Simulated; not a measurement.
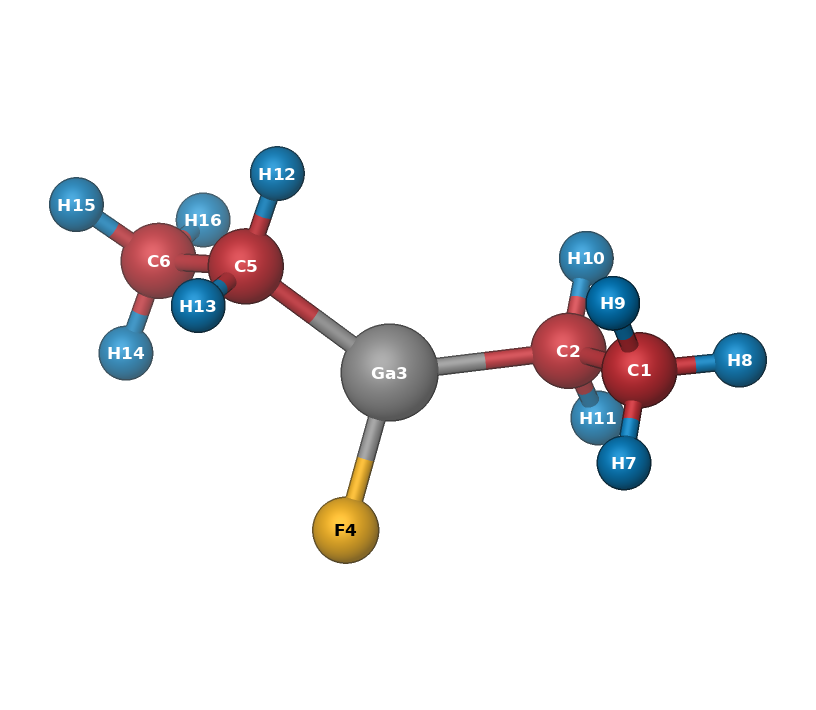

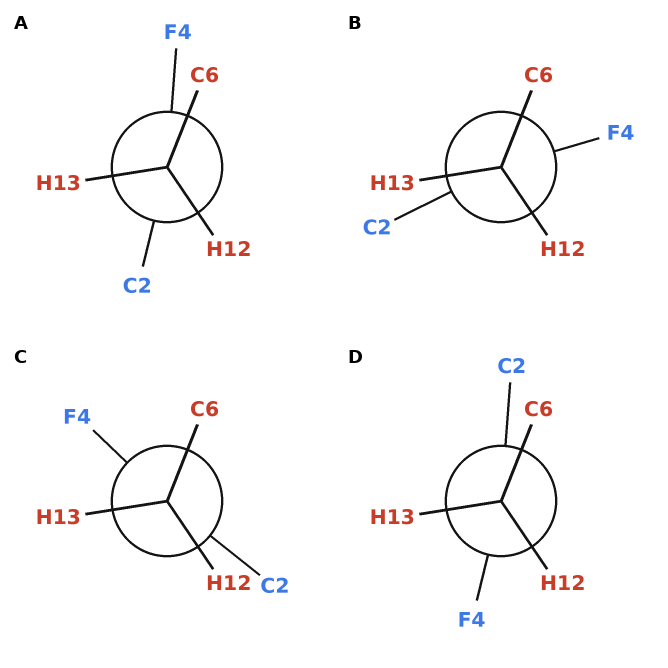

Atoms fade into the background with distance from the viewer. Bonds that would overlap in a projection are set slightly apart. Computed geometry: PBE-D4/def2-SVP optimisation. No frequency run is at hand to confirm it as a minimum.

Question: Which Newman projection shows the view along C5–Ga3, with C5 in front?

Answer: C. The torsion angle C6–C5–Ga3–F4 is −68°, synclinal (gauche).

A run of the calculation behind this (16 atoms in its input) took 2.8 min of wall time on 8 threads of AMD EPYC. The host was shared with other jobs. The program was a development build.
